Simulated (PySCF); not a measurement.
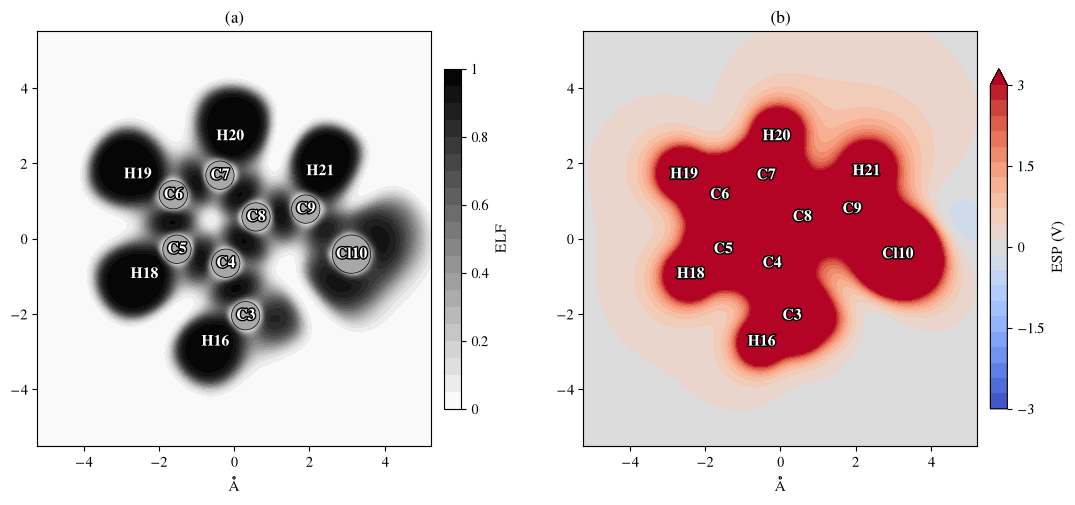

Figure 1: C₉H₁₁Cl (SMILES CCCC1=CC=C/C1=C/Cl). (a) ELF; (b) molecular electrostatic potential on the plane of atoms C7, C6 and H19. Grey discs cover the atomic cores in the ELF map.

Geometry: GFN2-xTB.

Level of theory: PBE0/pcSseg-1, SCF density, gas phase, non-relativistic (PySCF).

```xyz
21

C    -2.3121   -0.7878    0.5220
C    -1.8962    0.4421   -0.2735
C    -0.7328    0.1404   -1.2306
C     0.5128   -0.2093   -0.4922
C     1.0107   -1.4473   -0.2864
C     2.2092   -1.3677    0.5285
C     2.4471   -0.0795    0.8267
C     1.4056    0.7343    0.1964
C     1.4092    2.0707    0.2727
Cl    0.2857    3.1315   -0.4507
H    -3.1425   -0.5507    1.1832
H    -1.4825   -1.1495    1.1253
H    -2.6249   -1.5875   -0.1462
H    -2.7459    0.8032   -0.8569
H    -1.6026    1.2350    0.4161
H    -1.0111   -0.7003   -1.8701
H    -0.5588    1.0086   -1.8689
H     0.5999   -2.3674   -0.6616
H     2.7898   -2.2207    0.8300
H     3.2509    0.3299    1.4081
H     2.1797    2.5890    0.8275
```

Q: What does the map show?

A:
- The section cuts through C, Cl and H sites.
- C–C (1.34 Å): the ELF peaks at about 0.95 between the atoms (a short, multiple covalent bond).
- C–Cl (1.71 Å): the ELF peaks at about 0.90 between the atoms: a covalent bond.
- C–H (1.07 Å): the ELF climbs to about 1 towards the hydrogen, as it does in any bond to H; a covalent bond by its length.
- C–C (1.45 Å): the ELF peaks at about 0.95 between the atoms: localised, covalent bonding.
- The ELF also peaks beside Cl10, away from the bonds: lone-pair regions.
- The potential has no marked negative region in this plane.

Run time: the PBE0/pcSseg-1 NMR shielding run behind this (21 atoms in its input) took 73 s on one thread of Arm Neoverse V1, with a peak memory of 1.1 GiB. The host was shared, so the time is rough.
